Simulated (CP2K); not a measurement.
# C2H3BClNO2 (SMILES BOC(Cl)OC#N), run twice

Aim: energy and gradient of C2H3BClNO2 at GFN1-xTB.

The calculation is run with CP2K 2026.2.

3 further runs of the same task are left out: 1 that didn't finish, 2 set aside as unsound or not needed.

## 1. The structure to begin with

C2H3BClNO2: 10 atoms, total charge 0, spin state singlet. As SMILES, `BOC(Cl)OC#N`. The shape comes from a force field and isn't a relaxed structure. This is one conformer, not always the lowest.

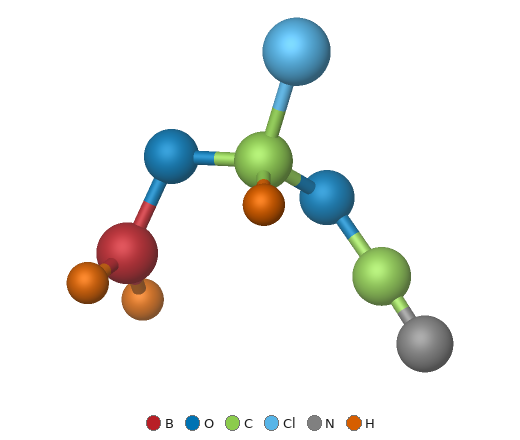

Viewed from a chosen angle; boron red, oxygen blue, carbon green, chlorine blue, nitrogen grey, hydrogen orange.

## 2. Try one

Contents of molecule.inp:

```
&GLOBAL
 PROJECT molecule
 RUN_TYPE ENERGY_FORCE
 PRINT_LEVEL MEDIUM
&END
&FORCE_EVAL
 METHOD QS
 &DFT
  CHARGE 1
  MULTIPLICITY 1
  # Quickstep
  &QS
   METHOD XTB
   EPS_DEFAULT 1.0E-10
   &XTB
    GFN_TYPE 1
    CHECK_ATOMIC_CHARGES F
   &END
  &END
  &POISSON
   PERIODIC NONE
   POISSON_SOLVER ANALYTIC
  &END
  # SCF settings
  &SCF
   SCF_GUESS ATOMIC
   EPS_SCF 1.0E-06
   MAX_SCF 100
   ADDED_MOS 8
   &DIAGONALIZATION
    ALGORITHM STANDARD
   &END
   &MIXING
    METHOD BROYDEN_MIXING
    ALPHA 0.2
    NBUFFER 8
   &END
  &END
  # extra output
  &PRINT
   &MOMENTS
    PERIODIC F
    REFERENCE COM
    MAX_MOMENT 1
   &END
   &MO ON
    ENERGIES T
    OCCUPATION_NUMBERS T
    NDIGITS 6
    &EACH
     QS_SCF 0
    &END
    ADD_LAST NUMERIC
   &END
   &HIRSHFELD OFF
   &END
  &END
 &END
 &SUBSYS
  &CELL
   ABC [angstrom] 11.9 12.6 11.5
   PERIODIC NONE
  &END
  &COORD
   SCALED T
   B    0.58587395   0.33671032   0.44907826
   O    0.47027731   0.33690873   0.50424348
   C    0.44596639   0.43604365   0.55620870
   Cl   0.33697479   0.42140873   0.65053913
   O    0.42140336   0.51276587   0.46992174
   C    0.48062185   0.60719444   0.46114783
   N    0.53310084   0.68436111   0.45297391
   H    0.59324370   0.36866270   0.34946087
   H    0.66302521   0.31563889   0.50403478
   H    0.52001681   0.46272619   0.61603478
  &END
 &END
 # extra output
 &PRINT
  &FORCES ON
  &END
 &END
&END
```

Launch:

```bash
$ OMP_NUM_THREADS=1 cp2k.psmp -i molecule.inp -o molecule.out
```

What it wrote:

```text
CP2K| version string:                                       CP2K version 2026.2
 CP2K| Input file name                                              molecule.inp

 GLOBAL| Basis set file name                                           BASIS_SET
 GLOBAL| Potential file name                                           POTENTIAL
 GLOBAL| Coordinate file name                                      __STD_INPUT__
 GLOBAL| Method name                                                        CP2K
 GLOBAL| Project name                                                   molecule
 GLOBAL| Run type                                                   ENERGY_FORCE
 GLOBAL| FFT library                                                       FFTW3
 GLOBAL| Diagonalization library                                       ScaLAPACK
 GLOBAL| Global print level                                               MEDIUM
 GLOBAL| Total number of message passing processes                             1
 GLOBAL| Number of threads for this process                                    1
 GLOBAL| CPU model name                                                  UNKNOWN

 CELL| Volume [angstrom^3]:                                          1724.310000
 CELL| Vector a [angstrom]:      11.900     0.000     0.000   |a| =    11.900000
 CELL| Vector b [angstrom]:       0.000    12.600     0.000   |b| =    12.600000
 CELL| Vector c [angstrom]:       0.000     0.000    11.500   |c| =    11.500000
 CELL| Angle (b,c), alpha [degree]:                                    90.000000
 CELL| Angle (a,c), beta  [degree]:                                    90.000000
 CELL| Angle (a,b), gamma [degree]:                                    90.000000
 CELL| Numerically orthorhombic:                                             YES
 CELL| Periodicity                                                          NONE

 GENERATE|  Preliminary Number of Bonds generated:                             0
 GENERATE|  Achieved consistency in connectivity generation.

 *******************************************************************************
 *   ___                                                                       *
 *  /   \                                                                      *
 * [ABORT]                                                                     *
 *  \___/            Use the LSD option for an odd number of electrons         *
 *    |                                                                        *
 *  O/|                                                                        *
 * /| |                                                                        *
 * / \                                                   qs_environment.F:2033 *
 *******************************************************************************

 ===== Routine Calling Stack =====

            2 qs_init_subsys
            1 CP2K

Program received signal SIGABRT: Process abort signal.

Backtrace for this error:
#0  0x5263221bf957 in ???
#1  0x526342a74cac in __pthread_kill_implementation
#2  0x526342a1bfb7 in raise
#3  0x526342a05d37 in abort
#4  0x526322892d83 in ???
#5  0x526322894297 in ???
#6  0x526322894497 in ???
#7  0x526322462323 in ???
#8  0x526322465af3 in ???
#9  0x52632226546f in ???
#10  0x526322b46783 in ???
#11  0x526322b49d0b in ???
#12  0x526322260db3 in ???
#13  0x52632225ef13 in ???
#14  0x526342a06573 in __libc_start_call_main
#15  0x526342a06657 in __libc_start_main_impl
#16  0x52632225f06f in ???
#17  0xffffffffffffffff in ???
```

Wall time 0.28 s (1 thread of Arm Neoverse V1, shared host).

## 3. Reading the log

The run ended with an error.

The log says `\___/            Use the LSD option for an odd number of electrons`. Cause: the electron count doesn't fit the spin or reference typed: an even count needs an odd multiplicity, an odd count an even one. To mend it: charge 0 in place of 1. That is the species meant; for the charge typed, the multiplicity would have to change.

## 4. The mended input

Contents of run.inp:

```
&GLOBAL
    PROJECT_NAME run
    RUN_TYPE ENERGY_FORCE
    PRINT_LEVEL MEDIUM
&END

&FORCE_EVAL
    METHOD Quickstep
    &DFT
        ! Quickstep
        &QS
            METHOD XTB
            EPS_DEFAULT 1.0E-10
            &XTB
                GFN_TYPE 1
                CHECK_ATOMIC_CHARGES F
            &END
        &END
        ! isolated system
        &POISSON
            PERIODIC NONE
            POISSON_SOLVER ANALYTIC
        &END
        &SCF
            SCF_GUESS ATOMIC
            EPS_SCF 1.0E-06
            MAX_SCF 100
            ADDED_MOS 8
            &DIAGONALIZATION
                ALGORITHM STANDARD
            &END
            &MIXING
                METHOD BROYDEN_MIXING
                ALPHA 0.2
                NBUFFER 8
            &END
        &END
        &PRINT
            &MOMENTS
                PERIODIC F
                REFERENCE COM
                MAX_MOMENT 1
            &END
            &MO ON
                ENERGIES T
                OCCUPATION_NUMBERS T
                NDIGITS 6
                &EACH
                    QS_SCF 0
                &END
                ADD_LAST NUMERIC
            &END
            &HIRSHFELD OFF
            &END
        &END
    &END
    &SUBSYS
        &CELL
            ABC 11.9 12.6 11.5
            PERIODIC NONE
        &END
        &COORD
            SCALED T
            B    0.58587395   0.33671032   0.44907826
            O    0.47027731   0.33690873   0.50424348
            C    0.44596639   0.43604365   0.55620870
            Cl   0.33697479   0.42140873   0.65053913
            O    0.42140336   0.51276587   0.46992174
            C    0.48062185   0.60719444   0.46114783
            N    0.53310084   0.68436111   0.45297391
            H    0.59324370   0.36866270   0.34946087
            H    0.66302521   0.31563889   0.50403478
            H    0.52001681   0.46272619   0.61603478
        &END
    &END
    &PRINT
        &FORCES ON
        &END
    &END
&END
```

Launch:

```bash
$ OMP_NUM_THREADS=1 cp2k.psmp -i run.inp -o run.out
```

What it wrote:

```text
CP2K| version string:                                       CP2K version 2026.2
[...]
 GLOBAL| Method name                                                        CP2K
[...]
 GLOBAL| Run type                                                   ENERGY_FORCE
[...]
                             - Atoms:                                         10
[...]
                             - Spherical basis functions:                     39
[...]
 Number of electrons:                                                         38
[...]
     1 NoMix/Diag. 0.20E+00    0.0     1.73917010       -23.4654114240 -2.35E+01
[...]
    41 Broy./Diag. 0.20E+00    0.0     0.00000086       -24.0081815008  3.74E-07
  *** SCF run converged in    41 steps ***
[...]
 TB_DIPOLE| Moment [Debye]          2.01194664      -0.95404054       0.79759335
 TB_DIPOLE| Derivative [a.u.]       0.00000000       0.00000000       0.00000000
[...]
 ENERGY| Total FORCE_EVAL ( QS ) energy [hartree]            -24.008181183876136
 FORCES| Atomic forces [hartree/bohr]
 FORCES|   Atom     x               y               z               |f|
 FORCES|      1 -5.28084573E-02  1.24286808E-02 -6.45375015E-03   5.46338371E-02
 FORCES|      2  4.77285250E-02  2.80141732E-02 -1.26697279E-02   5.67743604E-02
 FORCES|      3  4.74933128E-02 -1.27738245E-02  4.81828230E-03   4.94166085E-02
 FORCES|      4 -3.25302007E-02 -3.78786896E-03  1.63067118E-02   3.65851166E-02
 FORCES|      5  3.31929448E-02  6.12644494E-02 -7.56124635E-03   7.00876365E-02
 FORCES|      6 -1.23011005E-02 -3.37464698E-02  5.17149335E-03   3.62889189E-02
 FORCES|      7 -2.19916314E-02 -3.13879413E-02  3.00663852E-03   3.84431345E-02
 FORCES|      8 -3.49632555E-03 -7.95714510E-03  1.24537882E-02   1.51867472E-02
 FORCES|      9  1.01436985E-02 -7.72769635E-03  1.11836243E-02   1.69612901E-02
 FORCES|     10 -1.54307657E-02 -4.32635739E-03 -2.62558141E-02   3.07602612E-02
 FORCES| Sum     1.12757026E-16 -1.63931368E-16  4.44089210E-16
 FORCES| Total atomic force                                       4.86623948E-16
[...]
```

Run time: 0.38 s. Hardware: 1 thread of Arm Neoverse V1, shared host.

## 5. Outcome

Level: GFN1-xTB.

| quantity | value |
| --- | --- |
| total energy | -24.00818 Eh |
| dipole moment (from atomic charges alone) | 2.37 D |
| HOMO energy | -12.67 eV |
| LUMO energy | -8.58 eV |
| HOMO–LUMO gap | 4.09 eV |
| dispersion energy | -9.85 kJ/mol |
| largest force on an atom | 3.604 eV/Å |

In words: The dipole comes from point charges on the atoms alone, without atomic dipoles, so it is partial. The largest force is 3.60 eV/Å: the shape isn't a stationary point for this species at this level.
